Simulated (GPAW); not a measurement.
**B/Ru(0001) in an electric field**

How does B/Ru(0001) screen a perpendicular field?

Calculated with GPAW 26.7.0; GPAW, PAW setups; slab in vacuum, relaxation, in the first sound run; inputs show where later runs differ.

## (1) The structure

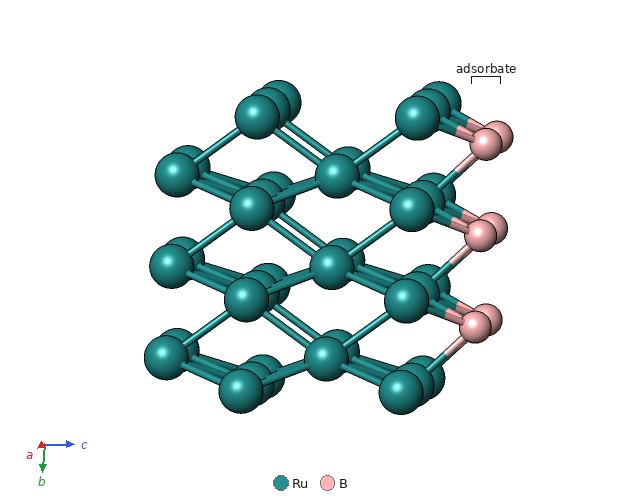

The cell as given, from the side, with the c axis across the page (ruthenium teal, boron pink). 2×3×1 cells are drawn. Bonds to atoms that aren't drawn are left out. Some periodic images of atoms are drawn too.

The cell holds 5 atoms: 4 Ru and 1 B. Cell: a = 2.700 Å, b = 2.700 Å, c = 26.106 Å, α = 90.0°, β = 90.0°, γ = 60.0°. Vacuum lies along c.

## (2) Relaxing the atoms

The atoms are relaxed first, since the surface dipole, and with it the work function, follows the positions of the outer layers. The lowest 2 atoms are held at bulk positions and keep their forces.

Contents of run.py:

```python
import json
import numpy as np
from ase import Atoms
from ase.constraints import FixAtoms
from ase.optimize import BFGS
from gpaw import GPAW, PW

slab = Atoms(
    ['Ru', 'Ru', 'Ru', 'Ru', 'B'],
    positions=[
        [2.70000, 1.55885, 9.00000],
        [0.00000, 0.00000, 11.13840],
        [2.70000, 1.55885, 13.27680],
        [0.00000, 0.00000, 15.41520],
        [1.35000, 0.77942, 17.10635]],
    cell=[[2.7, 0.0, 0.0], [1.35, 2.33827, 0.0], [0.0, 0.0, 26.10635]],
    pbc=[True, True, False])

slab.calc = GPAW(mode=PW(500), xc='PBE', kpts={'size': (13, 13, 1), 'gamma': True},
                 occupations={'name': 'fermi-dirac', 'width': 0.1}, nbands='200%',
                 convergence={'density': 1e-05}, maxiter=200,
                 poissonsolver={'dipolelayer': 'xy'},
                 symmetry={'tolerance': 1e-3, 'extra_ids': [1, 1, 0, 0, 0]}, txt='slab.txt')
result = {}
slab.set_constraint(FixAtoms([0, 1]))
path = []
opt = BFGS(slab, maxstep=0.2)
opt.attach(lambda: path.append((slab.get_potential_energy(), slab.positions.tolist(), slab.get_forces().tolist())))
result['relaxed'] = bool(opt.run(fmax=0.03, steps=40))
result['path'] = path
energy = slab.get_potential_energy()
fermi = slab.calc.get_fermi_level()
v = slab.calc.get_electrostatic_potential().mean((0, 1)) - fermi
n = slab.calc.get_pseudo_density().mean((0, 1))
L = slab.cell[2, 2]
z = np.arange(len(v)) * L / len(v)
low, high = slab.positions[:, 2].min(), slab.positions[:, 2].max()
below, above = np.interp([low - 6.8, high + 6.8], z, v)
slopes = [np.interp(x, z, np.gradient(v, z)) for x in (low - 6.8, high + 6.8)]
eps = np.array([[slab.calc.get_eigenvalues(k, s) for k in range(len(slab.calc.get_ibz_k_points()))]
                for s in range(slab.calc.get_number_of_spins())]) - fermi
top, bottom = eps[eps < 0].max(), eps[eps > 0].min()
dipole = slab.get_dipole_moment()[2]
print(f'energy {energy:.4f} eV, Fermi level {fermi:.4f} eV, dipole {dipole:.5f} e A')
print(f'potential 6.8 A off the faces, from the Fermi level: lower {below:.4f} eV, upper {above:.4f} eV')
print(f'slope of the potential there: lower {slopes[0]:.5f}, upper {slopes[1]:.5f} eV/A')
print(f'nearest levels on the mesh: {top:.4f} and {bottom:.4f} eV')
print('magnetic moment', round(slab.get_magnetic_moment(), 3))
result.update(energy=energy, fermi=fermi, dipole=dipole, below=below, above=above, slopes=slopes, edges=[top, bottom],
              z=z.tolist(), v=v.tolist(), n=n.tolist(), positions=slab.positions.tolist(),
              forces=slab.get_forces(apply_constraint=False).tolist(), moments=slab.get_magnetic_moments().tolist())
json.dump(result, open('result.json', 'w'))
```

On the command line:

```sh
OMP_NUM_THREADS=1 OPENBLAS_NUM_THREADS=1 python run.py
```

The program printed:

```text
Step          Energy          fmax
BFGS:    0      -41.080660        2.426399
BFGS:    1      -41.208128        2.086133
BFGS:    2      -41.580312        0.614776
BFGS:    3      -41.586280        0.408794
BFGS:    4      -41.591399        0.325013
BFGS:    5      -41.597902        0.114574
BFGS:    6      -41.598221        0.068853
BFGS:    7      -41.598450        0.067257
BFGS:    8      -41.599016        0.100823
BFGS:    9      -41.599754        0.109610
BFGS:   10      -41.600508        0.067915
BFGS:   11      -41.600753        0.021803
energy -41.5309 eV, Fermi level 2.0642 eV, dipole 0.03518 e A
potential 6.8 A off the faces, from the Fermi level: lower 5.0528 eV, upper 4.0425 eV
slope of the potential there: lower 0.00004, upper 0.00001 eV/A
nearest levels on the mesh: -0.0524 and 0.0139 eV
magnetic moment 0.0
```

Run time: 21 min. Hardware: 1 thread of AMD EPYC 7B13 (Zen 3), shared host; peak memory 0.3 GiB.

Relaxation path:

| step | energy less that of the first step (eV) | largest force (eV/Å) |
| --- | --- | --- |
| 1 | 0.0000 | 2.4264 |
| 2 | -0.1297 | 2.0861 |
| 3 | -0.5156 | 0.6148 |
| 4 | -0.5199 | 0.4088 |
| 5 | -0.5250 | 0.3250 |
| 6 | -0.5308 | 0.1146 |
| 7 | -0.5309 | 0.0689 |
| 8 | -0.5310 | 0.0673 |
| 9 | -0.5314 | 0.1008 |
| 10 | -0.5320 | 0.1096 |
| 11 | -0.5330 | 0.0679 |
| 12 | -0.5335 | 0.0218 |

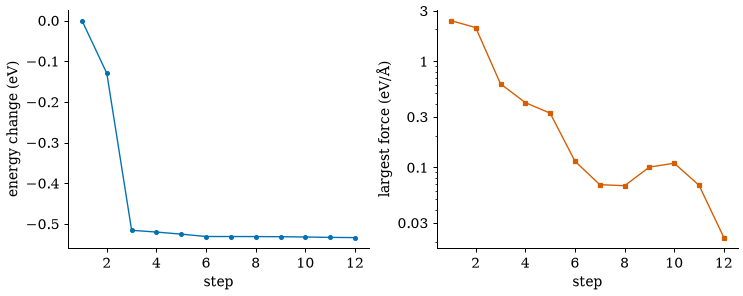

Energy and largest force along the relaxation.

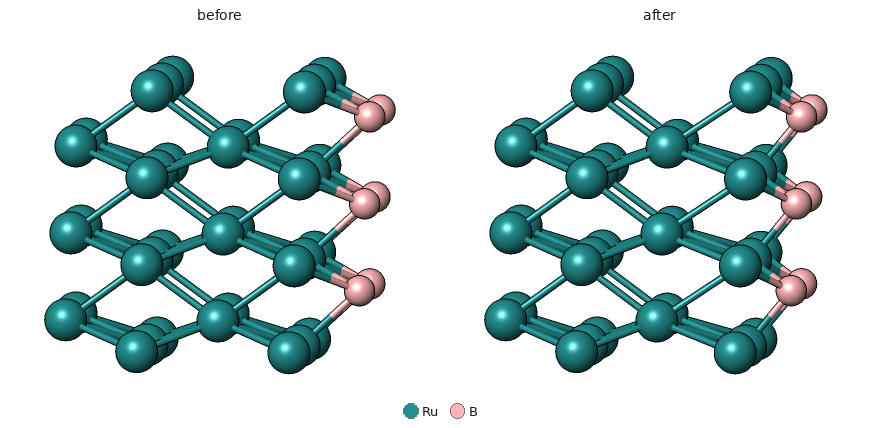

The structure before and after the relaxation, drawn at the same scale. Bonds to atoms that aren't drawn are left out.

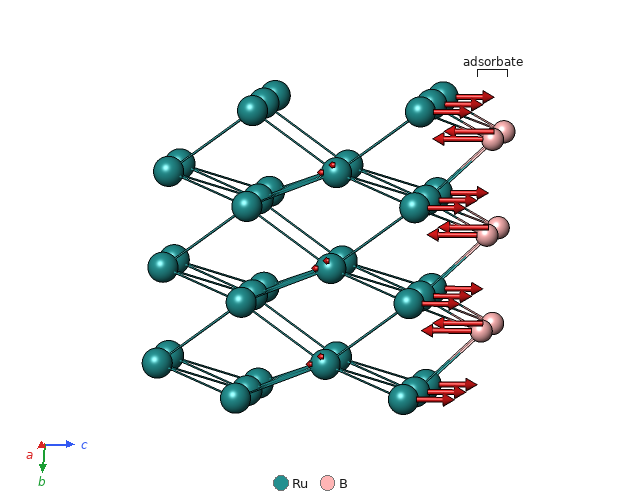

Displacements in the relaxation, exaggerated; the longest in the cell stands for 0.23 Å. Bonds to atoms that aren't drawn are left out. 2×3×1 cells are drawn. Some periodic images of atoms are drawn too.

The atoms that moved most (Å):

| atom | dx | dy | dz | length |
| --- | --- | --- | --- | --- |
| B5 | 0.000 | 0.000 | -0.230 | 0.230 |
| Ru4 | 0.000 | 0.000 | 0.176 | 0.176 |
| Ru3 | 0.000 | 0.000 | -0.031 | 0.031 |

The relaxed structure:

```xyz
5
Lattice="2.7000 0.0000 0.0000 1.3500 2.3383 0.0000 0.0000 0.0000 26.1064" Properties=species:S:1:pos:R:3
Ru    2.7000    1.5589    9.0000
Ru    0.0000    0.0000   11.1384
Ru    2.7000    1.5589   13.2453
Ru    0.0000    0.0000   15.5915
B     1.3500    0.7794   16.8762
```

This step gave:

```
dipole along the normal                    : 0.03518 e·Å
levels nearest the Fermi level on the mesh : -0.05241, 0.01386 eV from the Fermi level
upper work function                        : 4.042 eV
lower work function                        : 5.053 eV
```

The electrostatic potential energy of an electron (without an applied field's), less the Fermi level, planar mean oscillates, so the rows of the table below give means over windows of 2.13 Å about each position, cut where the curve ends. Its maxima inside the range that stand out by 2 % of the span (Å: eV): 10.1: -1.87, 12.2: -2.31, 14.4: -0.343, 16.4: -8.93. Its minima: 9.0: -28.0, 11.1: -28.5, 13.2: -28.3, 15.6: -28.6, 16.8: -13.5.

Electrostatic potential energy of an electron (without an applied field's), less the Fermi level, planar mean against z; means over each step:

| z (Å) | electrostatic potential energy of an electron (without an applied field's), less the Fermi level, planar mean (eV) |
| --- | --- |
| 1.06 | 5.01 |
| 3.19 | 5.05 |
| 5.32 | 5.04 |
| 7.46 | 1.49 |
| 9.58 | -13.4 |
| 11.71 | -13.9 |
| 13.84 | -12.3 |
| 15.97 | -16.6 |
| 18.11 | 1.07 |
| 20.23 | 4.03 |
| 22.36 | 4.04 |
| 24.50 | 4.04 |

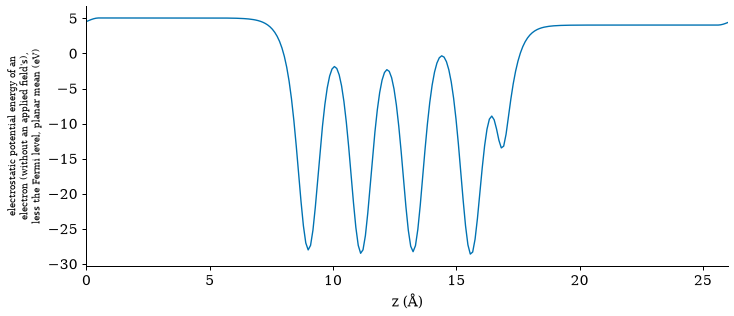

Electrostatic potential energy of an electron (without an applied field's), less the Fermi level, planar mean against z.

The pseudo valence density, planar mean oscillates, so the rows of the table below give means over windows of 2.13 Å about each position, cut where the curve ends. Its maxima inside the range that stand out by 2 % of the span (Å: e/Å³): 9.1: 2.57, 11.2: 2.60, 13.1: 2.56, 15.7: 2.62. Its minima: 10.1: 0.373, 12.2: 0.388, 14.5: 0.278.

Pseudo valence density, planar mean against z; means over each step:

| z (Å) | pseudo valence density, planar mean (e/Å³) |
| --- | --- |
| 3.19 | 2.7e-6 |
| 5.32 | 6.0e-4 |
| 7.46 | 0.159 |
| 9.58 | 1.19 |
| 11.71 | 1.20 |
| 13.84 | 1.11 |
| 15.97 | 1.23 |
| 18.11 | 0.0920 |
| 20.23 | 4.2e-4 |
| 22.36 | 0 |

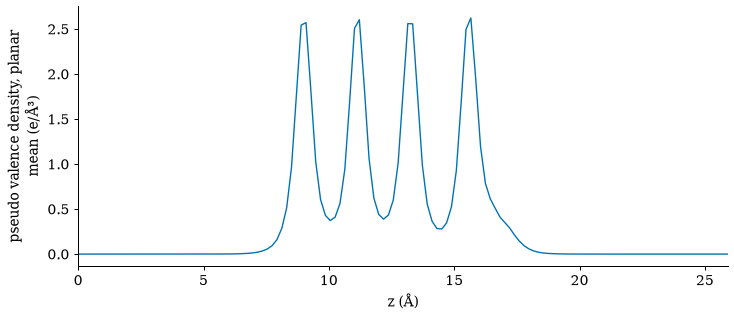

Pseudo valence density, planar mean against z.

The relaxation lowered the energy of the cell by 0.534 eV (energies extrapolated to zero smearing; the optimiser's log prints free energies). The largest force left on a free atom is 0.022 eV/Å.

## (3) Plane waves, PBE

The work function is the vacuum plateau of the electrostatic potential less the Fermi level; a dipole layer lets the two faces have plateaus of their own.

This step: GPAW, PAW setups; slab in vacuum (GPAW 26.7.0).

Edit run.py of step 2 so:

```diff
@@ -3,4 +3,2 @@
 from ase import Atoms
-from ase.constraints import FixAtoms
-from ase.optimize import BFGS
 from gpaw import GPAW, PW
@@ -12,5 +10,5 @@
         [0.00000, 0.00000, 11.13840],
-        [2.70000, 1.55885, 13.27680],
-        [0.00000, 0.00000, 15.41520],
-        [1.35000, 0.77942, 17.10635]],
+        [2.70000, 1.55885, 13.24533],
+        [0.00000, -0.00000, 15.59152],
+        [1.35000, 0.77942, 16.87624]],
     cell=[[2.7, 0.0, 0.0], [1.35, 2.33827, 0.0], [0.0, 0.0, 26.10635]],
@@ -22,10 +20,4 @@
                  poissonsolver={'dipolelayer': 'xy'},
-                 symmetry={'tolerance': 1e-3, 'extra_ids': [1, 1, 0, 0, 0]}, txt='slab.txt')
+                 symmetry={'tolerance': 1e-3}, txt='slab.txt')
 result = {}
-slab.set_constraint(FixAtoms([0, 1]))
-path = []
-opt = BFGS(slab, maxstep=0.2)
-opt.attach(lambda: path.append((slab.get_potential_energy(), slab.positions.tolist(), slab.get_forces().tolist())))
-result['relaxed'] = bool(opt.run(fmax=0.03, steps=40))
-result['path'] = path
 energy = slab.get_potential_energy()
```

The program printed:

```text
energy -41.5309 eV, Fermi level 2.0643 eV, dipole 0.03526 e A
potential 6.8 A off the faces, from the Fermi level: lower 5.0528 eV, upper 4.0425 eV
slope of the potential there: lower 0.00002, upper 0.00002 eV/A
nearest levels on the mesh: -0.0524 and 0.0139 eV
magnetic moment 0.0
```

It took 1.9 min on 1 thread; peak memory 0.29 GiB.

Numbers from this step:

- dipole along the normal: 0.03526 e·Å
- levels nearest the Fermi level on the mesh: -0.05243, 0.01386 eV from the Fermi level
- upper work function: 4.043 eV

The electrostatic potential energy of an electron (without an applied field's), less the Fermi level, planar mean oscillates, so the rows of the table below give means over windows of 2.13 Å about each position, cut where the curve ends. Its maxima inside the range that stand out by 2 % of the span (Å: eV): 10.1: -1.87, 12.2: -2.31, 14.4: -0.343, 16.4: -8.93. Its minima: 9.0: -28.0, 11.1: -28.5, 13.2: -28.3, 15.6: -28.6, 16.8: -13.5.

Electrostatic potential energy of an electron (without an applied field's), less the Fermi level, planar mean against z; means over each step:

(Unchanged from step 2.)

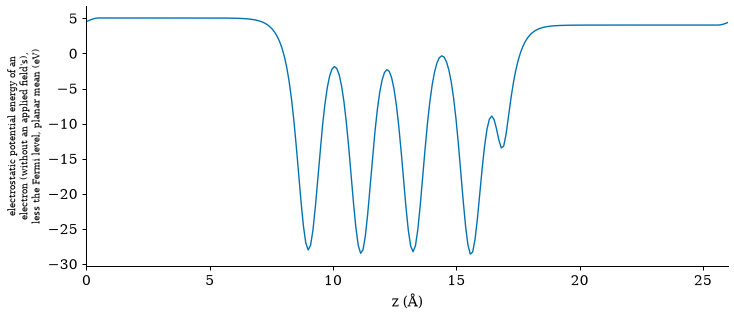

Electrostatic potential energy of an electron (without an applied field's), less the Fermi level, planar mean against z.

The pseudo valence density, planar mean oscillates, so the rows of the table below give means over windows of 2.13 Å about each position, cut where the curve ends. Its maxima inside the range that stand out by 2 % of the span (Å: e/Å³): 9.1: 2.57, 11.2: 2.60, 13.1: 2.56, 15.7: 2.62. Its minima: 10.1: 0.373, 12.2: 0.388, 14.5: 0.278.

Pseudo valence density, planar mean against z; means over each step:

| z (Å) | pseudo valence density, planar mean (e/Å³) |
| --- | --- |
| 3.19 | 2.7e-6 |
| 5.32 | 6.0e-4 |
| 7.46 | 0.159 |
| 9.58 | 1.19 |
| 11.71 | 1.20 |
| 13.84 | 1.11 |
| 15.97 | 1.23 |
| 18.11 | 0.0920 |
| 20.23 | 4.2e-4 |
| 22.36 | 0 |

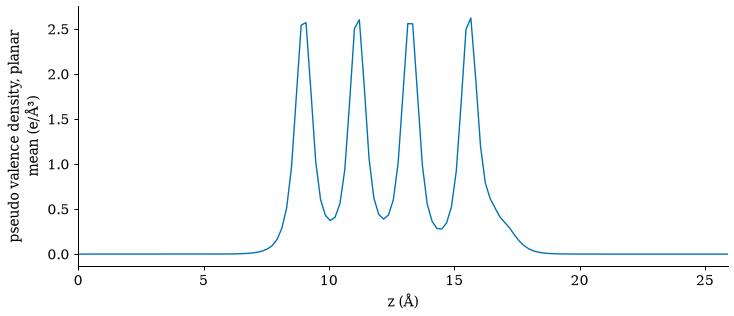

Pseudo valence density, planar mean against z.

Force by atom:

| atom | x (eV/Å) | y (eV/Å) | z (eV/Å) | size |
| --- | --- | --- | --- | --- |
| Ru1 | 0.000 | 0.000 | 0.621 | 0.621 |
| Ru2 | 0.000 | 0.000 | -0.615 | 0.615 |
| Ru3 | 0.000 | 0.000 | -0.017 | 0.017 |
| Ru4 | 0.000 | 0.000 | 0.022 | 0.022 |
| B5 | 0.000 | 0.000 | -0.011 | 0.011 |

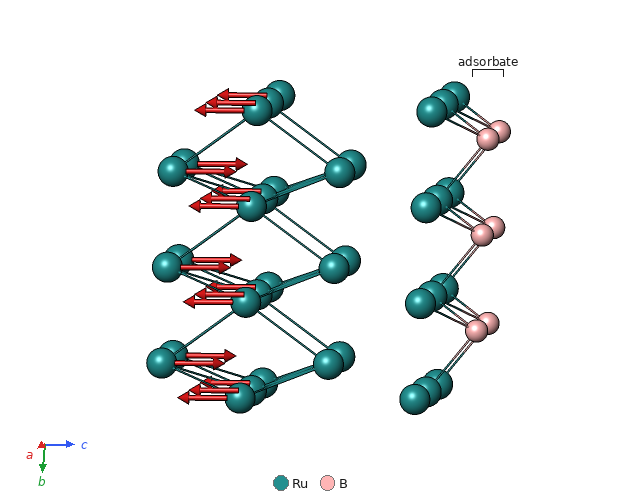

Force as arrows, the longest 0.621 eV/Å. Bonds to atoms that aren't drawn are left out. 2×3×1 cells are drawn. Some periodic images of atoms are drawn too.

The potential is flat to 2.5e-5 eV/Å where it is read, so the vacuum is wide enough.

## (4) In a field

A uniform field along the normal polarises the slab; the atoms stay fixed, so this is the electronic response alone.

Edit run.py of step 3 so:

```diff
@@ -4,2 +4,3 @@
 from gpaw import GPAW, PW
+from gpaw.external import ConstantElectricField
 
@@ -20,2 +21,3 @@
                  poissonsolver={'dipolelayer': 'xy'},
+                 external=ConstantElectricField(-0.2, [0, 0, 1]),
                  symmetry={'tolerance': 1e-3}, txt='slab.txt')
```

The program printed:

```text
energy -41.5312 eV, Fermi level 2.1012 eV, dipole -0.04192 e A
potential 6.8 A off the faces, from the Fermi level: lower 3.8838 eV, upper 5.0851 eV
slope of the potential there: lower 0.00003, upper 0.00004 eV/A
nearest levels on the mesh: -0.0530 and 0.0137 eV
magnetic moment 0.0
```

Run time: 7.4 min. Hardware: 1 thread; peak memory 0.71 GiB.

Numbers from this step:

```
dipole along the normal                                         : -0.04192 e·Å
levels nearest the Fermi level on the mesh                      : -0.05303, 0.01367 eV from the Fermi level
potential below the slab, the applied field's own ramp left out : 3.884 eV from the Fermi level
potential above the slab, the applied field's own ramp left out : 5.085 eV from the Fermi level
```

The electrostatic potential energy of an electron (without an applied field's), less the Fermi level, planar mean oscillates, so the rows of the table below give means over windows of 2.13 Å about each position, cut where the curve ends. Its maxima inside the range that stand out by 2 % of the span (Å: eV): 10.1: -2.47, 12.2: -2.49, 14.4: -0.0724, 16.4: -8.26. Its minima: 9.0: -28.8, 11.1: -28.9, 13.2: -28.2, 15.6: -28.1, 16.8: -12.7.

Table of electrostatic potential energy of an electron (without an applied field's), less the Fermi level, planar mean by z; means over each step:

| z (Å) | electrostatic potential energy of an electron (without an applied field's), less the Fermi level, planar mean (eV) |
| --- | --- |
| 1.06 | 3.94 |
| 3.19 | 3.88 |
| 5.32 | 3.87 |
| 7.46 | 0.413 |
| 9.58 | -14.1 |
| 11.71 | -14.2 |
| 13.84 | -12.1 |
| 15.97 | -16.0 |
| 18.11 | 2.03 |
| 20.23 | 5.07 |
| 22.36 | 5.08 |
| 24.50 | 5.09 |

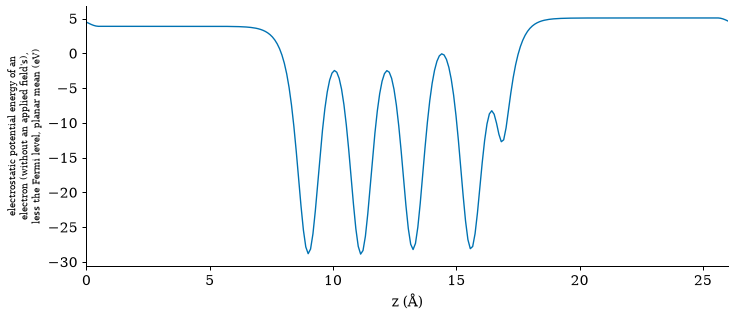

Electrostatic potential energy of an electron (without an applied field's), less the Fermi level, planar mean against z.

Force by atom:

| atom | x (eV/Å) | y (eV/Å) | z (eV/Å) | size |
| --- | --- | --- | --- | --- |
| Ru1 | 0.000 | 0.000 | 0.624 | 0.624 |
| Ru2 | 0.000 | 0.000 | -0.618 | 0.618 |
| Ru3 | 0.000 | 0.000 | -0.016 | 0.016 |
| Ru4 | 0.000 | 0.000 | 0.002 | 0.002 |
| B5 | 0.000 | 0.000 | 0.009 | 0.009 |

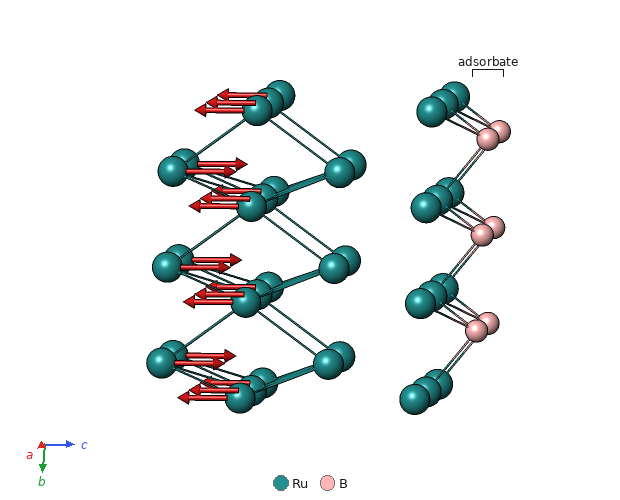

Force as arrows, the longest 0.624 eV/Å. Bonds to atoms that aren't drawn are left out. 2×3×1 cells are drawn. Some periodic images of atoms are drawn too.

The dipole is now -0.0419 e Å, against 0.035 in the run without a field.

(Continued in part 2 of 2.)

[Logs are printed without paths, hosts, clocks, repeated set-up lines and the standing remarks that a program may print on its own settings, such as how far it seeks lower states.]

[Hosts, paths, dates, database ids (printed as entryN), source tags and the programs' standing remarks are cut or masked in the printed files.]
